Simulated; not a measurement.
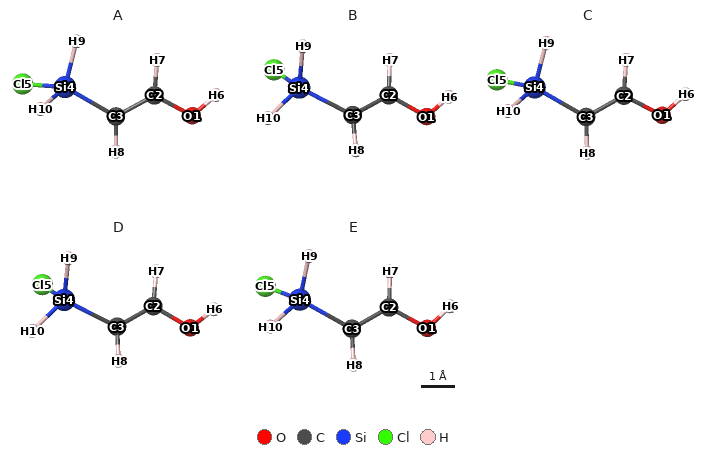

5 geometries from one relaxation of C2H5ClOSi, in shuffled order. A ball-and-stick model, seen at a tilt.

The run was meant to prepare an end point of a later path (hydrogen shift) calculation, from a guessed geometry; whether the relaxed structure still is that end point isn't judged here.

Computed with RKS CAM-B3LYP-D4/def2-SVP. Set-up: no spin polarisation; force threshold 0.02 eV/Å; at most 50 steps.

**Order the frames from highest to lowest energy.**

D, B, E, C, A. They are steps 0, 3, 7, 9, 15, at +8.60 kcal/mol, +1.43 kcal/mol, +1.07 kcal/mol, +0.41 kcal/mol relative to the last. The largest moves after the best rigid fit, 0.71 Å, are those of Cl5 and H8. Largest moves by element: Cl 0.71 Å, H 0.71 Å, C 0.21 Å, Si 0.17 Å, O 0.08 Å. Among the contacts that change: O1–H6 1.010 → 0.963 Å, Si4–H10 1.449 → 1.484 Å, O1–C2 1.310 → 1.343 Å, Si4–Cl5 2.107 → 2.080 Å. Among the angles between lasting bonds that change: C3–Si4–Cl5 100.3° → 111.6°, Si4–C3–H8 113.6° → 121.5°, H9–Si4–H10 116.7° → 110.2°. Among other motions, groups turn about C3–Si4 by about 45°. The energy falls by 8.60 kcal/mol in 15 geometry steps. Largest force component: 3.1 eV/Å at the start, 0.0034 eV/Å at the end. Cost: 59 s on 2 threads of Arm Neoverse V1, with other jobs on the host, peak memory 0.27 GiB.
